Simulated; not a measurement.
# Collinear magnetic orders of 1 ML Cr on Pd(001), 2 substrate layers

Aim: find out whether 1 ML Cr on Pd(001), 2 substrate layers carries moments, and which collinear order costs least.

Method: PBEsol; plane-wave spin-polarised DFT, collinear, PAW, relaxation of atoms; PAW set soft_1.

### Step 1. The structure

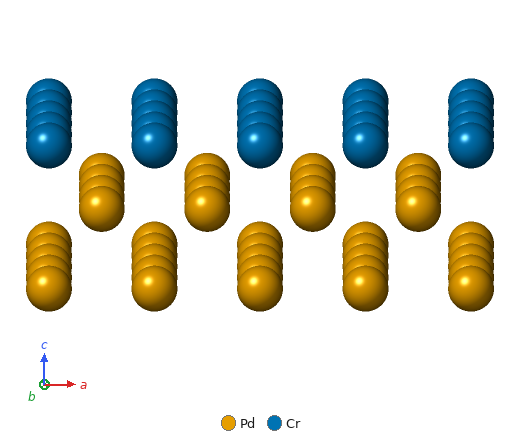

The starting structure, seen nearly edge on (palladium orange, chromium blue). 4×4×1 cells are drawn. Some periodic images of atoms are drawn too.

The cell holds 3 atoms: 2 Pd and 1 Cr. Its edges and angles: a = 2.753 Å, b = 2.753 Å, c = 17.754 Å, α = 90.0°, β = 90.0°, γ = 90.0°. pseudomorphic film on the measured substrate lattice, hard-sphere layer spacings, unrelaxed, 14 A of vacuum. Vacuum lies along c.

### Step 2. Coarse relaxation

The free atoms are relaxed at fixed cell.

Input file input.yaml:

```yaml
crystal:
  lattice:
    - [2.752767, 0.0, 0.0]
    - [0.0, 2.752767, 0.0]
    - [0.0, 0.0, 17.754126]
  atoms:
    - { symbol: Pd, position: [0.0, 0.0, 0.394275] }
    - { symbol: Pd, position: [0.5, 0.5, 0.503911] }
    - { symbol: Cr, position: [0.0, 0.0, 0.605725], spin: 2.5 }
magnetization:
  spin_polarized: true
kpoints:
  mp_grid: { grid: [12, 12, 1] }
hamiltonian:
  xc: pbesol
  pseudopotentials: { kind: paw, paw: { folder: soft_1 }, xc_functional: pbe }
scf:
  occupations: { method: fermi_dirac, width: 0.05 }
  lower_state_search: "off"
relax:
  adjacent_minimum: "off"
  f_tol: 0.05
  max_steps: 40
```

Started as:

```console
dft run input.yaml --threads 4 --pin off --max-ram 8192MiB --backend cpu --events-out ev --progress --plain --runs-dir out
```

Numbers of over 12 decimals in the logs are rounded to 6 here.

What it wrote:

```text
Engine: dft, aarch64-unknown-linux-gnu
Pseudopotentials: kind: paw
Pseudopotential: Pd, paw, valence charge 18, recommended cutoff 420 eV (normal), soft_1/Pd.paw
Pseudopotential: Cr, paw, valence charge 14, recommended cutoff 420 eV (normal), soft_1/Cr.paw
Functional definition: PBEsol
  exchange = pbesol_x
  correlation = pbesol_c
Crystal: 3 atoms, lattice volume = 134.536 Å³
Basis set: ecut = 420 eV, 2671 PW (Γ), exchange–correlation on 40×40×240 points (8 copies of the dense FFT grid, shifted against one another)
Bands: 32, of which v1, the nominal top of the filled ones, is band 25 counted from 1 (24 counted from 0)
Symmetry: 8 space group operations
Space group: P4mm (ITA 99), of the structure as read, at distance tolerance 5.1e-5 Å
Magnetic group: BNS 99.163 (UNI 823), of the structure as read, at distance tolerance 5.1e-5 Å
k-points: 28 of 144
Non-local potential: Pd, projectors of the file, l = 0: 2, l = 1: 2, l = 2: 2, l = 3: 1
Non-local potential: Cr, projectors of the file, l = 0: 3, l = 1: 2, l = 2: 3, l = 3: 1
PAW form: soft (Blöchl's): semilocal exchange-correlation on the pseudo side does not see the compensation charge
PAW frozen core: Pd, regenerated for the run's functional, and the local potential with it (the file was generated under x = pbe(κ = 0.804, μ = 0.219515), c = pbe(β = 0.066725))
PAW frozen core: Cr, regenerated for the run's functional, and the local potential with it (the file was generated under x = pbe(κ = 0.804, μ = 0.219515), c = pbe(β = 0.066725))
PAW one-centre angular grid: Pd, 590 points (default); XC on 64 Gauss nodes
PAW one-centre angular grid: Cr, 590 points (default); XC on 64 Gauss nodes
Initial density: superposition of atomic densities (neutral atoms: chi_scale 0, normalization atom)
Starting moments: Σ|m| = 2.5 μB on 1 of 3 sites
Initial wavefunctions: pseudopotential atomic-orbital guess
Functional: x = pbesol(κ = 0.804, μ = 0.123457), c = pbesol(β = 0.046)
SCF iter   1: F=—  HF=-17164.356992 eV  |F-HF|=—  |Δ(HF+E_count)|=         —  Δρ=7.39e-2 (↑6.86e-2 ↓7.39e-2)  dr2=9.75e1  dr2_m=2.84e-1  M=2.319 μB ∫|m|=2.494 μB  β_m=0.30  ethr=3.10e-3  ⟨swp⟩=8.1  Hψ=8053  notcnv=0
preconditioner: auto → LDOS  [metal: Δε(μ)=0.019 eV  Ē_g=5.013 eV  σ=0.050 eV  W_gap=0.10  n_scr=24 (ndim 8)  ℏωp=16.3 eV  f_vac=0.595  D(μ)=6.83/eV (n_scr^D=60)]
spin=Collinear: LDOS preconditioning applied to the charge; magnetization (m = ρ↑ − ρ↓) channel mixes plain (no charge-response kernel on spin).
SCF iter   2: F=—  HF=-17160.728266 eV  |F-HF|=—  |Δ(HF+E_count)|=    3.63e0  Δρ=4.25e-2 (↑4.25e-2 ↓4.23e-2)  dr2=4.35e1  dr2_m=6.04e-2  M=2.366 μB ∫|m|=2.695 μB  β_m=1.00  ethr=3.10e-3  ⟨swp⟩=2.3  Hψ=3887  notcnv=0  defer=36
SCF iter   3: F=—  HF=-17159.733817 eV  |F-HF|=—  |Δ(HF+E_count)|=   9.94e-1  Δρ=2.49e-2 (↑2.49e-2 ↓9.59e-3)  dr2=1.54e0  dr2_m=2.23e-1  M=2.955 μB ∫|m|=3.163 μB  β_m=1.00  ethr=3.10e-3  ⟨swp⟩=2.5  Hψ=3389  notcnv=0  defer=41
SCF iter   4: F=—  HF=-17159.741714 eV  |F-HF|=—  |Δ(HF+E_count)|=   7.90e-3  Δρ=9.83e-3 (↑9.83e-3 ↓6.35e-3)  dr2=2.89e-1  dr2_m=4.88e-2  M=3.331 μB ∫|m|=3.481 μB  β_m=1.00  ethr=3.07e-3  ⟨swp⟩=2.3  Hψ=2950  notcnv=0  defer=55
SCF iter   5: F=—  HF=-17159.797257 eV  |F-HF|=—  |Δ(HF+E_count)|=   5.55e-2  Δρ=7.26e-3 (↑7.26e-3 ↓6.29e-3)  dr2=6.72e-2  dr2_m=5.12e-2  M=3.676 μB ∫|m|=3.772 μB  β_m=1.00  ethr=5.78e-4  ⟨swp⟩=2.4  Hψ=2204  notcnv=0  defer=59
SCF iter   6: F=—  HF=-17159.827277 eV  |F-HF|=—  |Δ(HF+E_count)|=   3.00e-2  Δρ=6.11e-3 (↑6.11e-3 ↓4.52e-3)  dr2=2.11e-2  dr2_m=3.15e-2  M=3.923 μB ∫|m|=4.014 μB  β_m=0.30  ethr=1.34e-4  ⟨swp⟩=2.4  Hψ=2822  notcnv=0  defer=60
Mixer restart at iter 6: flushing history
spin-set hold released at iteration 6 (site moments contracting): the magnetisation degrees of freedom join the quasi-Newton model from the next iteration; the mixer history was flushed
SCF iter   7: F=—  HF=-17159.868329 eV  |F-HF|=—  |Δ(HF+E_count)|=   4.11e-2  Δρ=7.04e-3 (↑7.04e-3 ↓4.66e-3)  dr2=1.91e-2  dr2_m=3.91e-2  M=4.009 μB ∫|m|=4.104 μB  β_m=0.64  ethr=4.22e-5  ⟨swp⟩=1.8  Hψ=2109  notcnv=0  defer=60
SCF iter   8: F=—  HF=-17159.931689 eV  |F-HF|=—  |Δ(HF+E_count)|=   6.34e-2  Δρ=5.77e-3 (↑5.77e-3 ↓2.73e-3)  dr2=5.98e-2  dr2_m=1.99e-2  M=4.225 μB ∫|m|=4.345 μB  β_m=0.82  ethr=3.82e-5  ⟨swp⟩=2.1  Hψ=3382  notcnv=0  defer=60
SCF iter   9: F=—  HF=-17159.940766 eV  |F-HF|=—  |Δ(HF+E_count)|=   9.08e-3  Δρ=5.62e-3 (↑5.62e-3 ↓1.89e-3)  dr2=3.64e-2  dr2_m=1.54e-2  M=4.268 μB ∫|m|=4.388 μB  β_m=0.68  ethr=3.82e-5  ⟨swp⟩=2.0  Hψ=2920  notcnv=0  defer=61
SCF iter  10: F=—  HF=-17159.939597 eV  |F-HF|=—  |Δ(HF+E_count)|=   1.17e-3  Δρ=1.14e-3 (↑1.14e-3 ↓9.12e-4)  dr2=6.22e-3  dr2_m=6.48e-4  M=4.261 μB ∫|m|=4.378 μB  β_m=0.61  ethr=3.82e-5  ⟨swp⟩=2.1  Hψ=2939  notcnv=0  defer=61
SCF iter  11: F=—  HF=-17159.939560 eV  |F-HF|=—  |Δ(HF+E_count)|=   3.74e-5  Δρ=2.34e-4 (↑2.34e-4 ↓2.25e-4)  dr2=4.70e-4  dr2_m=3.30e-5  M=4.270 μB ∫|m|=4.384 μB  β_m=0.64  ethr=1.24e-5  ⟨swp⟩=2.3  Hψ=2475  notcnv=0  defer=62
SCF iter  12: F=—  HF=-17159.939584 eV  |F-HF|=—  |Δ(HF+E_count)|=   2.37e-5  Δρ=2.40e-4 (↑2.40e-4 ↓1.52e-4)  dr2=1.58e-4  dr2_m=2.01e-5  M=4.272 μB ∫|m|=4.383 μB  β_m=0.63  ethr=9.40e-7  ⟨swp⟩=2.1  Hψ=2488  notcnv=0  defer=62
SCF iter  13: F=-17159.939553 eV  HF=-17159.939585 eV  |F-HF|=3.21e-5  |Δ(HF+E_count)|=   1.07e-6  Δρ=7.49e-5 (↑6.05e-5 ↓7.49e-5)  dr2=4.35e-5  dr2_m=1.95e-6  M=4.273 μB ∫|m|=4.383 μB  ethr=1.25e-7  ⟨swp⟩=3.1  Hψ=6634  notcnv=0
SCF 1 converged in 13 iterations: F = -17159.939553 eV  dr2 = 4.35e-5
[...]
relax step   1: F+E_penalty+E_count = -17159.93955253 eV  Δ(F+E_penalty+E_count) = +0.000e0 eV  max|allowed force component| = 5.806e-1 eV/Å  Δτ_max = 0.0000 Å  (13 SCF iters, dr2 threshold 6.25e-5 eV, accepted)
[...]
relax step   2: F+E_penalty+E_count = -17159.96804319 eV  Δ(F+E_penalty+E_count) = -2.849e-2 eV  max|allowed force component| = 6.170e-2 eV/Å  Δτ_max = 0.0598 Å  (7 SCF iters, dr2 threshold 2.11e-5 eV, accepted)
[...]
relax step   3: F+E_penalty+E_count = -17159.96818537 eV  Δ(F+E_penalty+E_count) = -1.422e-4 eV  max|allowed force component| = 2.320e-2 eV/Å  Δτ_max = 0.0055 Å  (8 SCF iters, accepted)
SCF converged after 8 iterations
Magnetization: 4.2040 μB (27.1020 up, 22.8980 down)
Absolute magnetization: 4.2897 μB (∫|ρ↑−ρ↓|, with the PAW one-centre terms)
Spin contamination: 0.1807 ħ² per cell (⟨S²⟩ above its minimum at these occupations)
Per-site moments (μB) at R_I (Å): [(-0.016096, 1.1355163875), (0.179247, 1.068071), (3.366486, 1.068071)]
Free energy (F): -17159.968185 eV
Harris-Foulkes:  -17159.968185 eV  (|F-HF|=4.40e-8)
Internal energy: -17159.930360 eV  (E = F + TS)
E sigma→0 (E₀):  -17159.949273 eV
Entropy (-TS):   -0.037825 eV (-12.608 meV/atom)
Fermi energy:    3.020413 eV
--- Per-component energies (eV) ---
  E_band       = -1246.680196
  E_kinetic    = 1197.982298
  E_local      = -48970.665748  (includes V_loc(G=0)·N_el)
  E_nonlocal   = 796.930176
  E_hartree    = 23676.636328
  E_xc         = -387.042070
  E_vxc        = -491.980455  (∫ρ·V_xc dr)
  E_paw        = -8687.399373  (= ΣΔE_a)
  E_vpaw       = -1132.226010  (= ΣTr[D̂ρ^β])
  E_aug_tail   = 0.001309  (compensation charges beyond the density's cutoff)
  E_ewald      = 15212.861670
  E_core_change = 0.765050  (= ΣΔE_core)
  E_smearing   = -0.037825  (= −TS)
  E_closure    = 0.000000  (closes the sum)
  Σ components = -17159.968185   (vs F -17159.968185, Δ=0.00e0)
--- Forces (eV/Å), atoms counted from 1 ---
  atom   1  Pd     0.00000000     0.00000000     0.02322262
  atom   2  Pd    -0.00000000     0.00000000    -0.02117311
  atom   3  Cr    -0.00000000     0.00000000    -0.00199516
  max |Σ_I F_I| component: 5.44e-5 eV/Å
--- Relaxed structure (3 steps of the walk, 3 accepted, 0 SCFs on fresh bases) ---
  F+E_penalty+E_count = -17159.96818537 eV   max|allowed force component| = 2.320e-2 eV/Å
  atoms:
    - { symbol: Pd, position: [0, 0.0, 0.395348] }
    - { symbol: Pd, position: [0.5, 0.5, 0.506195] }
    - { symbol: Cr, position: [0, 0.0, 0.602368] }
```

It took 12 s on 4 threads of Arm Neoverse V2, shared host; peak memory 0.5 GiB; 47 s of CPU time.

Step by step:

```
step  energy less that of the first step (eV)  largest force component (eV/Å)
   1                                   0.0000                          0.5806
   2                                  -0.0285                          0.0617
   3                                  -0.0286                          0.0232
```

Forces are held to the 8 operations that the run works with; a distortion that breaks them can't arise in this run.

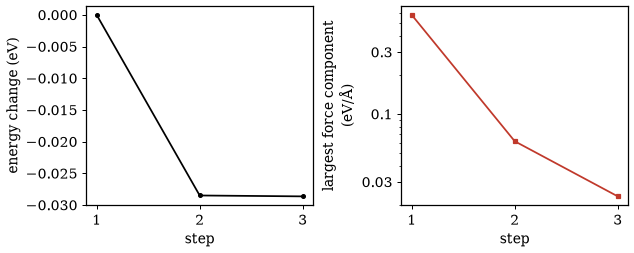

Energy and largest force along the relaxation.

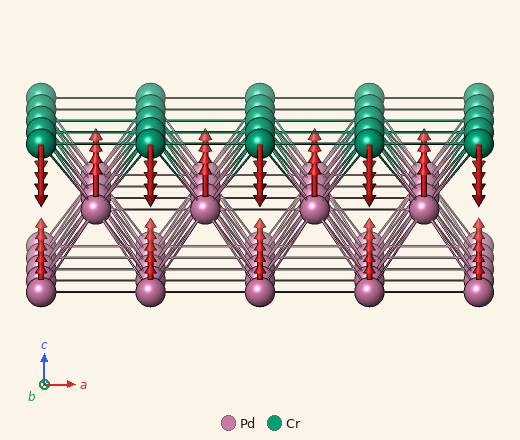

Displacements in the relaxation, exaggerated; the longest in the cell stands for 0.06 Å. 4×4×1 cells are drawn. Some periodic images of atoms are drawn too.

The atoms that moved most (Å):

```
atom     dx     dy      dz  length
 Cr3  0.000  0.000  -0.060   0.060
 Pd2  0.000  0.000   0.041   0.041
 Pd1  0.000  0.000   0.019   0.019
```

The relaxed structure:

```xyz
3
Lattice="2.7528 0.0000 0.0000 0.0000 2.7528 0.0000 0.0000 0.0000 17.7541" Properties=species:S:1:pos:R:3
Pd    0.0000    0.0000    7.0191
Pd    1.3764    1.3764    8.9870
Cr    0.0000    0.0000   10.6945
```

The relaxation ends 9.5 meV an atom lower, with a largest force component of 0.023 eV/Å.

### Step 3. Relaxing the structure

The relaxation goes on from the geometry reached so far.

input.yaml, the sections that differ from step 2:

```yaml
crystal:
  lattice:
    - [2.752767, 0.0, 0.0]
    - [0.0, 2.752767, 0.0]
    - [0.0, 0.0, 17.754126]
  atoms:
    - { symbol: Pd, position: [0.0, 0.0, 0.39534837] }
    - { symbol: Pd, position: [0.5, 0.5, 0.50619498] }
    - { symbol: Cr, position: [0.0, 0.0, 0.60236765], spin: 2.5 }
kpoints:
  mp_grid: { grid: [16, 16, 1] }
relax:
  adjacent_minimum: "off"
  f_tol: 0.01
  max_steps: 60
# magnetization, hamiltonian, scf: as in step 2
```

What it wrote:

```text
[...]
Crystal: 3 atoms, lattice volume = 134.536 Å³
Basis set: ecut = 420 eV, 2671 PW (Γ), exchange–correlation on 40×40×240 points (8 copies of the dense FFT grid, shifted against one another)
Bands: 32, of which v1, the nominal top of the filled ones, is band 25 counted from 1 (24 counted from 0)
Symmetry: 8 space group operations
[...]
k-points: 45 of 256
[...]
Starting moments: Σ|m| = 2.5 μB on 1 of 3 sites
[...]
SCF iter   1: F=—  HF=-17164.332067 eV  |F-HF|=—  |Δ(HF+E_count)|=         —  Δρ=7.40e-2 (↑6.86e-2 ↓7.40e-2)  dr2=9.38e1  dr2_m=3.99e-1  M=2.140 μB ∫|m|=2.357 μB  β_m=0.30  ethr=3.10e-3  ⟨swp⟩=8.5  Hψ=13209  notcnv=0
[...]
SCF iter  14: F=-17159.961537 eV  HF=-17159.961538 eV  |F-HF|=1.21e-6  |Δ(HF+E_count)|=   3.54e-7  Δρ=1.91e-5 (↑1.91e-5 ↓1.26e-5)  dr2=1.61e-6  dr2_m=2.02e-7  M=4.092 μB ∫|m|=4.274 μB  ethr=5.00e-9  ⟨swp⟩=5.0  Hψ=9741  notcnv=0
SCF 1 converged in 14 iterations: F = -17159.961537 eV  dr2 = 1.61e-6
[...]
relax step   1: F+E_penalty+E_count = -17159.96153687 eV  Δ(F+E_penalty+E_count) = +0.000e0 eV  max|allowed force component| = 1.003e-1 eV/Å  Δτ_max = 0.0000 Å  (14 SCF iters, dr2 threshold 2.50e-6 eV, accepted)
[...]
relax step   2: F+E_penalty+E_count = -17159.96234862 eV  Δ(F+E_penalty+E_count) = -8.117e-4 eV  max|allowed force component| = 4.407e-2 eV/Å  Δτ_max = 0.0121 Å  (7 SCF iters, dr2 threshold 6.29e-7 eV, accepted)
[...]
relax step   4: F+E_penalty+E_count = -17159.96244604 eV  Δ(F+E_penalty+E_count) = +1.699e-9 eV  max|allowed force component| = 6.602e-3 eV/Å  Δτ_max = 0.0000 Å  (2 SCF iters, accepted)
SCF converged after 2 iterations
Magnetization: 4.0738 μB (27.0369 up, 22.9631 down)
Absolute magnetization: 4.2620 μB (∫|ρ↑−ρ↓|, with the PAW one-centre terms)
[...]
Per-site moments (μB) at R_I (Å): [(-0.069013, 1.1355163875), (0.148822, 1.063771), (3.321493, 1.063771)]
Free energy (F): -17159.962446 eV
[...]
Internal energy: -17159.924201 eV  (E = F + TS)
E sigma→0 (E₀):  -17159.943323 eV
Entropy (-TS):   -0.038245 eV (-12.748 meV/atom)
Fermi energy:    3.022751 eV
[...]
--- Forces (eV/Å), atoms counted from 1 ---
  atom   1  Pd     0.00000000     0.00000000    -0.00394885
  atom   2  Pd    -0.00000000     0.00000000     0.00662689
  atom   3  Cr    -0.00000000     0.00000000    -0.00260416
  max |Σ_I F_I| component: 7.39e-5 eV/Å
--- Relaxed structure (4 steps of the walk, 4 accepted, 0 SCFs on fresh bases) ---
  F+E_penalty+E_count = -17159.96244604 eV   max|allowed force component| = 6.602e-3 eV/Å
  atoms:
    - { symbol: Pd, position: [0, 0.0, 0.395855] }
    - { symbol: Pd, position: [0.5, 0.5, 0.506388] }
    - { symbol: Cr, position: [0, 0.0, 0.601668] }
```

It took 21 s on 4 threads; peak memory 0.58 GiB; 79 s of CPU time.

The steps of the relaxation:

```
step  energy less that of the first step (eV)  largest force component (eV/Å)
   1                                   0.0000                          0.1003
   2                                  -0.0008                          0.0441
   3                                  -0.0009                          0.0066
   4                                  -0.0009                          0.0066
```

The run keeps the 8 symmetry operations that it works with, so distortions that break them were not tested.

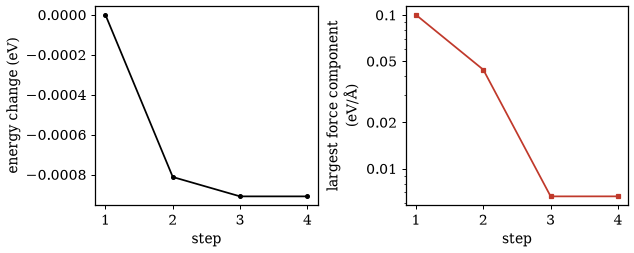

Energy and largest force along the relaxation.

The atoms that moved most (Å):

```
atom     dx     dy      dz  length
 Cr3  0.000  0.000  -0.012   0.012
 Pd1  0.000  0.000   0.009   0.009
```

The relaxed structure:

```
Pd Cr
1.0
     2.75277    0.00000    0.00000
     0.00000    2.75277    0.00000
     0.00000    0.00000   17.75413
Pd Cr
2 1
Direct
  0.00000 0.00000 0.39586
  0.50000 0.50000 0.50639
  0.00000 0.00000 0.60167
```

The relaxation ends 0.3 meV an atom lower, with a largest force component of 0.0066 eV/Å.

### Step 4. Start 1: ferro +

A self-consistent run from these starting moments shows which magnetic state they lead to.

All moments start parallel, the simplest order.

input.yaml, the sections that differ from step 3:

```yaml
crystal:
  lattice:
    - [2.752767, 0.0, 0.0]
    - [0.0, 2.752767, 0.0]
    - [0.0, 0.0, 17.754126]
  atoms:
    - { symbol: Pd, position: [0.0, 0.0, 0.39585517] }
    - { symbol: Pd, position: [0.5, 0.5, 0.50638795] }
    - { symbol: Cr, position: [0.0, 0.0, 0.60166788], spin: 2.5 }
checkpoint:
  write: ground.run
  compress: false
  write_wavefunctions: false
  write_every: 100000
# magnetization, kpoints, hamiltonian, scf: as in step 3
# relax: removed
```

What it wrote:

```text
[...]
Crystal: 3 atoms, lattice volume = 134.536 Å³
Basis set: ecut = 420 eV, 2671 PW (Γ)
Bands: 32, of which v1, the nominal top of the filled ones, is band 25 counted from 1 (24 counted from 0)
Symmetry: 8 space group operations
[...]
k-points: 45 of 256
[...]
Starting moments: Σ|m| = 2.5 μB on 1 of 3 sites
[...]
SCF iter   1: F=—  HF=-17164.322521 eV  |F-HF|=—  |Δ(HF+E_count)|=         —  Δρ=7.42e-2 (↑6.85e-2 ↓7.42e-2)  dr2=9.33e1  dr2_m=4.15e-1  M=2.125 μB ∫|m|=2.341 μB  β_m=0.30  ethr=3.10e-3  ⟨swp⟩=8.6  Hψ=13219  notcnv=0
[...]
SCF iter  16: F=-17159.962451 eV  HF=-17159.962451 eV  |F-HF|=6.89e-8  |Δ(HF+E_count)|=   3.07e-8  Δρ=3.45e-6 (↑2.57e-6 ↓3.45e-6)  dr2=9.15e-8  dr2_m=4.32e-9  M=4.074 μB ∫|m|=4.258 μB  ethr=2.00e-10  ⟨swp⟩=1.8  Hψ=6641  notcnv=0
SCF 1 converged in 16 iterations: F = -17159.962451 eV  dr2 = 9.15e-8
[...]
SCF converged after 16 iterations
Magnetization: 4.0738 μB (27.0369 up, 22.9631 down)
Absolute magnetization: 4.2620 μB (∫|ρ↑−ρ↓|, with the PAW one-centre terms)
[...]
Per-site moments (μB) at R_I (Å): [(-0.069014, 1.1355163875), (0.148821, 1.063771), (3.321534, 1.063771)]
Free energy (F): -17159.962451 eV
[...]
Internal energy: -17159.924206 eV  (E = F + TS)
E sigma→0 (E₀):  -17159.943328 eV
Entropy (-TS):   -0.038245 eV (-12.748 meV/atom)
Fermi energy:    3.022754 eV
[...]
```

It took 9.8 s on 4 threads; peak memory 0.54 GiB.

Reading the cycles: dr2 is the Hartree energy of the density residual (eV), the measure of convergence; HF is the Harris–Foulkes estimate of the energy, which meets the free energy F at convergence.

Site moment by atom:

```
atom  site moment (μB)
 Pd1             -0.07
 Pd2              0.15
 Cr3              3.32
```

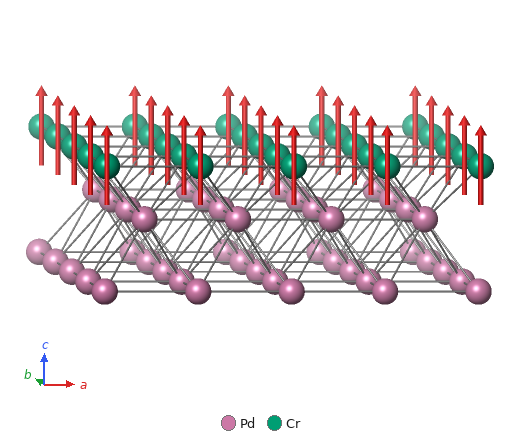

Site moment as arrows, the longest 3.32 μB. Up and down stand for the sign. Arrows give size and sign along the axis of quantisation, drawn up and down the page. 4×4×1 cells are drawn. Some periodic images of atoms are drawn too.

The run ends ferromagnetic, with moments up to 3.32 μB.

(Part 1 of 2 ends here.)

[Logs and program files are shortened in this print: banners, set-up blocks, solver, clock and traceback lines can be left out without a mark of their own.]

[Logs are printed without paths, hosts, clocks, repeated set-up lines and the standing remarks that a program may print on its own settings, such as how far it seeks lower states.]

[Hosts, paths, dates, database ids (printed as entryN), source tags and the programs' standing remarks are cut or masked in the printed files.]

[Where a cell is said to come from a database of computed structures, the database is the Materials Project.]
